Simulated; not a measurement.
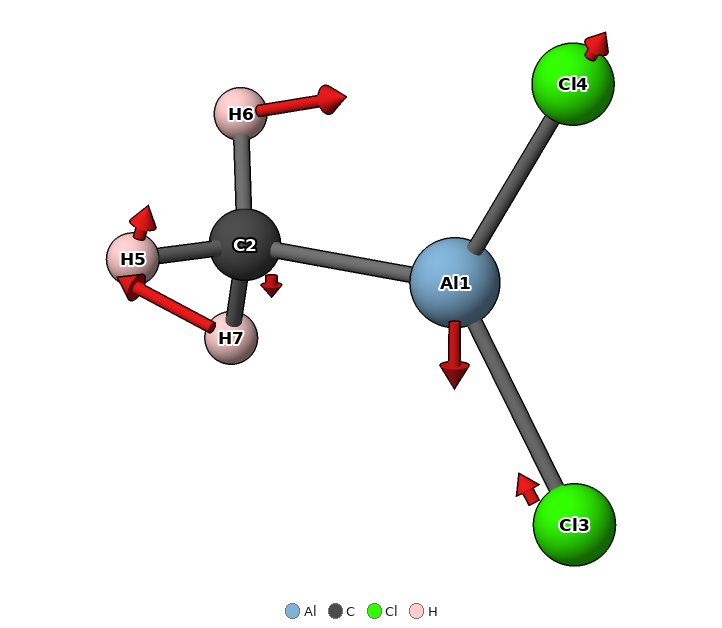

The arrows show one normal mode. Harmonic vibrations computed with RKS PBE0-D4/def2-TZVP at a stationary point of the same level.

### At what wavenumber does it lie?

572 cm⁻¹; it is mode 6 of 15 counted from the lowest.

Time and hardware: the PBE0-D4/def2-TZVP vibrational analysis behind this (7 atoms in its input) took 73 s (wall time) on 8 threads of Intel Xeon at 2.5 GHz. The host was shared with other jobs. The program was a development build.
